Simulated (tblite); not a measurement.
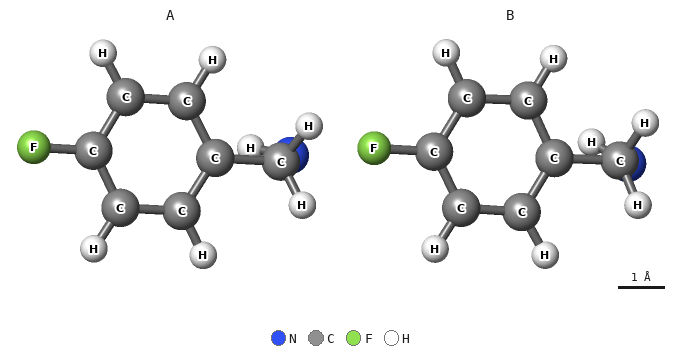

Two geometries of C7H7FN (multiplicity 2), drawn at one scale. One is the start of a relaxation, the other its converged end. The picture is a ball-and-stick view, seen at a tilt.

The calculation used tblite, GFN2-xTB geometry optimisation, gas phase. 

Which geometry has the lower energy?

Structure A is the relaxed one. The N atom moves most after the best rigid fit: 0.19 Å. By element the largest moves are N 0.19 Å, H 0.17 Å, C 0.05 Å, F 0.04 Å. Some distances before and after: C–N 1.443 → 1.398 Å, H–N 1.058 → 1.018 Å, C–C 1.480 → 1.506 Å, C–H 1.130 → 1.104 Å. Bond angles that change, for instance: N–C–H 112.4° → 106.8°, C–C–H 105.6° → 111.2°, H–C–H 108.2° → 103.6°. Among other motions, torsion angles change about C–N by about 25°. After 45 geometry steps the energy has fallen by 24.1 kJ/mol. Cost: 0.28 s on 1 thread of Arm Neoverse V1, on a shared host.
